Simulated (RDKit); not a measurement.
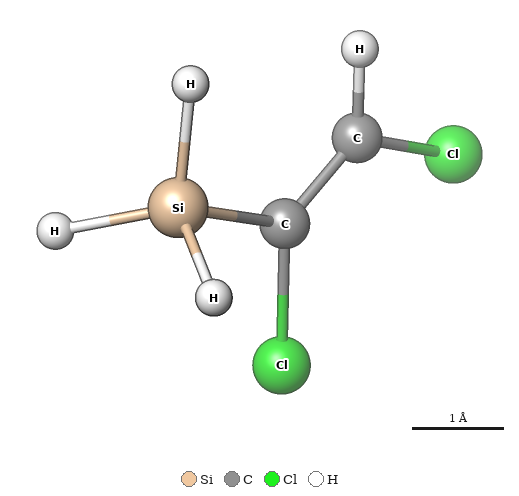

*The structure as given in the input (ball-and-stick view, seen at a tilt).*

Bond lengths as drawn: C–C 1.33 Å, C–Cl 1.72 to 1.73 Å, C–H 1.08 Å, C–Si 1.89 Å and H–Si 1.46 Å.

# Geometry relaxation, with input and output: C$_{2}$H$_{4}$Cl$_{2}$Si

- system: C$_{2}$H$_{4}$Cl$_{2}$Si
- method: UFF (RDKit 2026.09.1)

The geometry comes from this level: GFN2-xTB.

### The input (run.py)
```python
import json
import numpy as np
from rdkit import Chem
from rdkit.Chem import AllChem
from rdkit.Chem import rdDetermineBonds

molecule = Chem.MolFromXYZFile("mol.xyz")
rdDetermineBonds.DetermineBonds(molecule, charge=0)
print("perceived SMILES:", Chem.MolToSmiles(Chem.RemoveHs(molecule)))
symbols = [a.GetSymbol() for a in molecule.GetAtoms()]
start = molecule.GetConformer().GetPositions().copy()

ff = AllChem.UFFGetMoleculeForceField(molecule)
e0 = ff.CalcEnergy()
print(f"start   E = {e0:.5f} kcal/mol")
path, flag, n = [], 1, 0
while flag and n < 2000:
    flag = ff.Minimize(maxIts=50, forceTol=0.0001)
    n += 50
    path.append((n, ff.CalcEnergy(), molecule.GetConformer().GetPositions().tolist()))
    print(f"{n:5d}   E = {path[-1][1]:.5f} kcal/mol")
print("converged" if flag == 0 else "iteration limit reached")
final = molecule.GetConformer().GetPositions()
for a, p in zip(symbols, final):
    print(f"{a:<2} {p[0]:11.5f} {p[1]:11.5f} {p[2]:11.5f}")
print(f"energy gained {e0 - path[-1][1]:.4f} kcal/mol")
json.dump(dict(symbols=symbols, start=start.tolist(), start_energy=e0, energy=path[-1][1], final=final.tolist(), path=path, success=flag == 0), open("results.json", "w"))
```

### File mol.xyz
```
9

Si    -0.755360    -0.938250    -0.743240
C      0.514920     0.029210     0.276470
Cl     1.936510    -0.875200     0.663950
C      0.386040     1.283550     0.683770
Cl     1.552940     2.141860     1.609560
H     -1.889990    -0.051310    -0.993210
H     -0.101590    -1.340340    -1.986830
H     -1.147650    -2.106690     0.041800
H     -0.495800     1.857170     0.447720
```

Run on 1 thread of Arm Neoverse V2, 24 GiB of memory available, shared host.

Launch command:
```bash
python run.py
```

### What the program printed
```
perceived SMILES: [SiH3]/C(Cl)=C/Cl
start   E = 5.86862 kcal/mol
   50   E = 2.43505 kcal/mol
converged
Si    -0.72740    -0.89361    -0.71224
C      0.55500    -0.00900     0.28214
Cl     2.02118    -0.88651     0.70505
C      0.35908     1.26091     0.66153
Cl     1.54666     2.14999     1.60892
H     -1.87333    -0.00772    -0.96804
H     -0.14255    -1.31527    -1.99359
H     -1.18408    -2.07860     0.02868
H     -0.55454     1.77982     0.38755
energy gained 3.4336 kcal/mol
```

### Summary

```tsv
quantity	value
outcome	converged
total energy	0.003881 hartree
peak memory	0.075 GiB
```

The RDKit run behind this (9 atoms in its input) took 0.16 s on one thread of Arm Neoverse V2. The machine was shared with other jobs, which can slow a run.
